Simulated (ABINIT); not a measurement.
**Run report: Al2Cl, positron calculation (part 1 of 2)**

The run: positron calculation of Al2Cl (P4mm, 3 atoms in the cell). Method and program: Kohn-Sham DFT of a periodic cell, RPBE, JTH PAW PBE v2.0, no spin polarisation (ABINIT 10.8.3).

The structure was built on a prototype by a generator; it need not be a known phase.

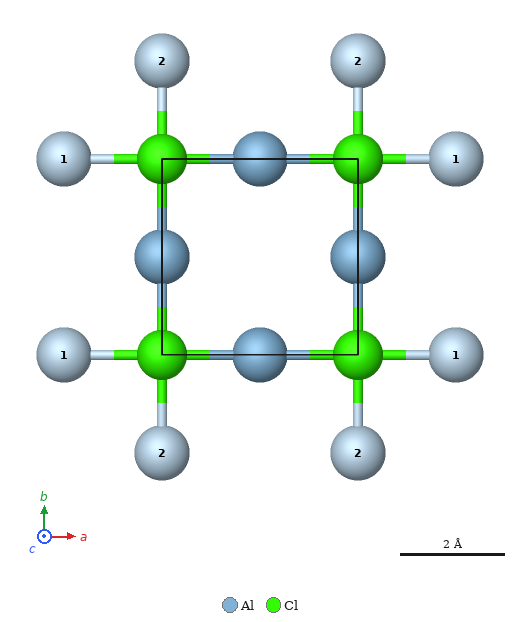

Figure 1. The input geometry (ball-and-stick view of the cell of the calculation, along the c axis; neighbours outside the cell are drawn fainter; atoms are numbered from 1 in the order of the input).

**Input file**
```
# Datasets
ndtset 2

# Pseudopotentials
pp_dirpath "./"
pseudos "Al.GGA_PBE-JTH.xml, Cl.GGA_PBE-JTH.xml"

# Structure
structure "poscar:POSCAR"
natom 3

# Plane-wave basis
ecut 25.0
pawecutdg 47.0

# Exchange and correlation
ixc 15

# SCF cycle
nstep 80
nline 6

# Output
iomode 3
prteig 0
prtebands 0
prtwf 0

# Dataset 1: electrons
kptopt1 1
ngkpt1 5 5 4
nshiftk1 1
shiftk1 0.0 0.0 0.0
nband1 11
occopt1 3
tsmear1 0.05 eV
tolvrs1 1.0e-10
prtden1 1

# Dataset 2: positron in the electrons' density
positron2 1
ixcpositron2 31
getden2 1
kptopt2 0
nkpt2 1
kpt2 0.0 0.0 0.0
nband2 1
occopt2 2
occ2 1.0
posocc2 1.0
toldfe2 1.0e-7
nline2 10
nnsclo2 2
optforces2 0
optstress2 0
prtden2 0
```

**File POSCAR**
```
Al2Cl
1.0
    3.7891741700      0.0000000000      0.0000000000
    0.0000000000      3.7891741700      0.0000000000
    0.0000000000      0.0000000000      4.7668408700
Al Cl
2 1
Direct
    0.5000000000      0.0000000000      0.3480306200  Al
    0.0000000000      0.5000000000      0.3480306200  Al
    0.0000000000      0.0000000000      0.3848475800  Cl
```

Machine: 1 thread of Arm Neoverse V1, 24 GiB of memory available, shared host.

Launch command:
```bash
abinit run.abi > log 2>&1
```

**Log**
```
.Version 10.8.3 of ABINIT
 DATASET    1 : space group P4 m m (# 99); Bravais tP (primitive tetrag.)
================================================================================
 Values of the parameters that define the memory need for DATASET  1.
     intxc =       0    ionmov =       0      iscf =      17    lmnmax =       8
     lnmax =       4     mgfft =      45  mpssoang =       2    mqgrid =    3001
     natom =       3  nloc_mem =       2    nspden =       1   nspinor =       1
    nsppol =       1      nsym =       8    n1xccc =       1    ntypat =       2
    occopt =       3   xclevel =       2
       mpw =        2776          nfft =       58320          nkpt =          18
 PAW method is used; the additional fine FFT grid is defined by:
   mgfftf=        60    nfftf =    138240
================================================================================
================================================================================

 DATASET    2 : space group P4 m m (# 99); Bravais tP (primitive tetrag.)
================================================================================
 Values of the parameters that define the memory need for DATASET  2.
     intxc =       0    ionmov =       0      iscf =      17    lmnmax =       8
     lnmax =       4     mgfft =      45  mpssoang =       2    mqgrid =    3001
     natom =       3  nloc_mem =       2    nspden =       1   nspinor =       1
    nsppol =       1      nsym =       8    n1xccc =       1    ntypat =       2
    occopt =       2   xclevel =       2
       mpw =        1357          nfft =       58320          nkpt =           1
 PAW method is used; the additional fine FFT grid is defined by:
   mgfftf=        60    nfftf =    138240
================================================================================
================================================================================

--------------------------------------------------------------------------------
------------- Echo of variables that govern the present computation ------------
--------------------------------------------------------------------------------
 -outvars: echo values of preprocessed input variables --------
            acell      1.0000000000E+00  1.0000000000E+00  1.0000000000E+00 Bohr
              amu      2.69815390E+01  3.54527000E+01
             ecut      2.50000000E+01 Hartree
           getden1          0
           getden2          1
              ixc          15
      ixcpositron1          1
      ixcpositron2         31
           jdtset        1    2
           kptopt1          1
           kptopt2          0
         kptrlatt        5    0    0      0    5    0      0    0    4
          kptrlen1     3.58025071E+01
          kptrlen2     3.00000000E+01
            natom           3
            nband1         11
            nband2          1
           ndtset           2
            ngfft          36      36      45
          ngfftdg          48      48      60
             nkpt1         18
             nkpt2          1
            nline1          6
            nline2         10
           nnsclo1          0
           nnsclo2          2
            nstep          80
             nsym           8
           ntypat           2
           occopt1          3
           occopt2          2
        optforces1          2
        optforces2          0
        optstress1          1
        optstress2          0
        pawecutdg      4.70000000E+01 Hartree
         positron1          0
         positron2          1
           prtden1          1
           prtden2          0
        prtebands           0
           prteig           0
            prtwf           0
            rprim      7.1605014247E+00  0.0000000000E+00  0.0000000000E+00
                       0.0000000000E+00  7.1605014247E+00  0.0000000000E+00
                       0.0000000000E+00  0.0000000000E+00  9.0080237301E+00
           shiftk1     0.00000000E+00  0.00000000E+00  0.00000000E+00
           shiftk2     5.00000000E-01  5.00000000E-01  5.00000000E-01
          spgroup          99
           toldfe1     0.00000000E+00 Hartree
           toldfe2     1.00000000E-07 Hartree
           tolvrs1     1.00000000E-10
           tolvrs2     0.00000000E+00
           tsmear1     1.83746611E-03 Hartree
           tsmear2     1.00000000E-02 Hartree
            typat      1  1  2
           useylm           1
           xangst      1.8945870850E+00  0.0000000000E+00  1.6590065834E+00
                       0.0000000000E+00  1.8945870850E+00  1.6590065834E+00
                       0.0000000000E+00  0.0000000000E+00  1.8345071731E+00
            xcart      3.5802507123E+00  0.0000000000E+00  3.1350680838E+00
                       0.0000000000E+00  3.5802507123E+00  3.1350680838E+00
                       0.0000000000E+00  0.0000000000E+00  3.4667161331E+00
             xred      5.0000000000E-01  0.0000000000E+00  3.4803062000E-01
                       0.0000000000E+00  5.0000000000E-01  3.4803062000E-01
                       0.0000000000E+00  0.0000000000E+00  3.8484758000E-01
            znucl       13.00000   17.00000

================================================================================

 chkinp: Checking input parameters for consistency, jdtset=   1.

 chkinp: Checking input parameters for consistency, jdtset=   2.

================================================================================
== DATASET  1 ==================================================================

--- !DatasetInfo
iteration_state: {dtset: 1, }
dimensions: {natom: 3, nkpt: 18, mband: 11, nsppol: 1, nspinor: 1, nspden: 1, mpw: 2776, }
cutoff_energies: {ecut:  25.0, pawecutdg:  47.0, }
electrons: {nelect:   1.30000000E+01, charge:   0.00000000E+00, occopt:   3.00000000E+00, tsmear:   1.83746611E-03, }
meta: {optdriver: 0, ionmov: 0, optcell: 0, iscf: 17, paral_kgb: 0, }
...

 Exchange-correlation functional for the present dataset will be:
  GGA: RPBE functional - ixc=15
  Hammer, L. B. Hansen, and J. K. Norskov, PRB 59, 7413 (1999)

 Real(R)+Recip(G) space primitive vectors, cartesian coordinates (Bohr,Bohr^-1):
 R(1)=  7.1605014  0.0000000  0.0000000  G(1)=  0.1396550  0.0000000  0.0000000
 R(2)=  0.0000000  7.1605014  0.0000000  G(2)=  0.0000000  0.1396550  0.0000000
 R(3)=  0.0000000  0.0000000  9.0080237  G(3)=  0.0000000  0.0000000  0.1110121
 Unit cell volume ucvol=  4.6186642E+02 bohr^3
 Angles (23,13,12)=  9.00000000E+01  9.00000000E+01  9.00000000E+01 degrees

 Coarse grid specifications (used for wave-functions):

 getcut: wavevector=  0.0000  0.0000  0.0000  ngfft=  36  36  45
         ecut(hartree)=     25.000   => boxcut(ratio)=   2.17014

 Fine grid specifications (used for densities):

 getcut: wavevector=  0.0000  0.0000  0.0000  ngfft=  48  48  60
         ecut(hartree)=     47.000   => boxcut(ratio)=   2.15828

--- Pseudopotential description ------------------------------------------------
- pspini: atom type   1  psp file is ./Al.GGA_PBE-JTH.xml
 Pseudopotential format is: paw10
 basis_size (lnmax)=  4 (lmn_size=  8), orbitals=   0   0   1   1
 Spheres core radius: rc_sph= 1.90363307
 Shapefunction is SIN type: shapef(r)=[sin(pi*r/rshp)/(pi*r/rshp)]**2
 Radius for shape functions =  1.60786206
 Compensation charge density is not taken into account in XC energy/potential

- pspini: atom type   2  psp file is ./Cl.GGA_PBE-JTH.xml
 Pseudopotential format is: paw10
 basis_size (lnmax)=  4 (lmn_size=  8), orbitals=   0   0   1   1
 Spheres core radius: rc_sph= 1.80364889
 Shapefunction is SIN type: shapef(r)=[sin(pi*r/rshp)/(pi*r/rshp)]**2
 Radius for shape functions =  1.25423680
 Compensation charge density is not taken into account in XC energy/potential

  -3.37986280E+01                                ecore*ucvol(ha*bohr**3)
--------------------------------------------------------------------------------

================================================================================

--- !BeginCycle
iteration_state: {dtset: 1, }
solver: {iscf: 17, nstep: 80, nline: 6, wfoptalg: 10, }
tolerances: {tolvrs: 1.00E-10, }
...

     iter   Etot(hartree)      deltaE(h)  residm     nres2
 ETOT  1  -18.891475050476    -1.889E+01 2.536E-02 4.591E+00
 ETOT  2  -18.891844189532    -3.691E-04 2.759E-04 4.383E-01
 ETOT  3  -18.890203694424     1.640E-03 1.005E-03 6.671E-02
 ETOT  4  -18.890378140714    -1.744E-04 1.403E-04 1.326E-02
 ETOT  5  -18.890481773814    -1.036E-04 2.313E-04 1.813E-03
 ETOT  6  -18.890520747574    -3.897E-05 3.249E-05 4.309E-04
 ETOT  7  -18.890537721827    -1.697E-05 1.144E-05 5.857E-05
 ETOT  8  -18.890541362057    -3.640E-06 1.889E-05 3.450E-06
 ETOT  9  -18.890541464129    -1.021E-07 7.634E-06 5.017E-07
 ETOT 10  -18.890541476022    -1.189E-08 1.287E-05 5.882E-08
 ETOT 11  -18.890541476586    -5.635E-10 4.887E-06 1.687E-08
 ETOT 12  -18.890541476887    -3.013E-10 8.449E-06 2.633E-09
 ETOT 13  -18.890541476908    -2.122E-11 3.063E-06 5.410E-10
 ETOT 14  -18.890541476919    -1.038E-11 5.409E-06 1.030E-10
 ETOT 15  -18.890541476921    -1.862E-12 1.888E-06 5.933E-12

 At SCF step   15       nres2   =  5.93E-12 < tolvrs=  1.00E-10 =>converged.

 Cartesian components of stress tensor (hartree/bohr^3)
  sigma(1 1)= -2.72123941E-03  sigma(3 2)=  0.00000000E+00
  sigma(2 2)= -2.72123941E-03  sigma(3 1)=  0.00000000E+00
  sigma(3 3)=  8.01356703E-05  sigma(2 1)=  0.00000000E+00

--- !ResultsGS
iteration_state: {dtset: 1, }
comment   : Summary of ground state results
lattice_vectors:
- [  7.1605014,   0.0000000,   0.0000000, ]
- [  0.0000000,   7.1605014,   0.0000000, ]
- [  0.0000000,   0.0000000,   9.0080237, ]
lattice_lengths: [   7.16050,    7.16050,    9.00802, ]
lattice_angles: [ 90.000,  90.000,  90.000, ] # degrees, (23, 13, 12)
lattice_volume:   4.6186642E+02
convergence: {deltae: -1.862E-12, res2:  5.933E-12, residm:  1.888E-06, diffor: null, }
etotal    :  -1.88905415E+01
entropy   :   0.00000000E+00
fermie    :   2.03974998E-01
cartesian_stress_tensor: # hartree/bohr^3
- [ -2.72123941E-03,   0.00000000E+00,   0.00000000E+00, ]
- [  0.00000000E+00,  -2.72123941E-03,   0.00000000E+00, ]
- [  0.00000000E+00,   0.00000000E+00,   8.01356703E-05, ]
pressure_GPa:   5.2589E+01
xred      :
- [  5.0000E-01,   0.0000E+00,   3.4803E-01, Al]
- [  0.0000E+00,   5.0000E-01,   3.4803E-01, Al]
- [  0.0000E+00,   0.0000E+00,   3.8485E-01, Cl]
cartesian_forces: # hartree/bohr
- [ -0.00000000E+00,  -0.00000000E+00,  -3.26247157E-02, ]
- [ -0.00000000E+00,  -0.00000000E+00,  -3.26247157E-02, ]
- [ -0.00000000E+00,  -0.00000000E+00,   6.52494313E-02, ]
force_length_stats: {min:   3.26247157E-02, max:   6.52494313E-02, mean:   4.34996209E-02, }
...

 Integrated electronic density in atomic spheres:
 ------------------------------------------------
 Atom  Sphere_radius  Integrated_density
    1        1.90363          1.01996753
    2        1.90363          1.01996753
    3        1.80365          4.78441032

================================================================================

 ----iterations are completed or convergence reached----

 Mean square residual over all n,k,spin=   97.046E-10; max=  18.879E-07
 reduced coordinates (array xred) for    3 atoms
       0.500000000000      0.000000000000      0.348030620000
       0.000000000000      0.500000000000      0.348030620000
       0.000000000000      0.000000000000      0.384847580000
 rms dE/dt=  2.3996E-01; max dE/dt=  2.9534E-01; dE/dt below (all hartree)
    1       0.000000000000      0.000000000000      0.295336719348
    2       0.000000000000      0.000000000000      0.295336719348
    3       0.000000000000      0.000000000000     -0.586315919465
```
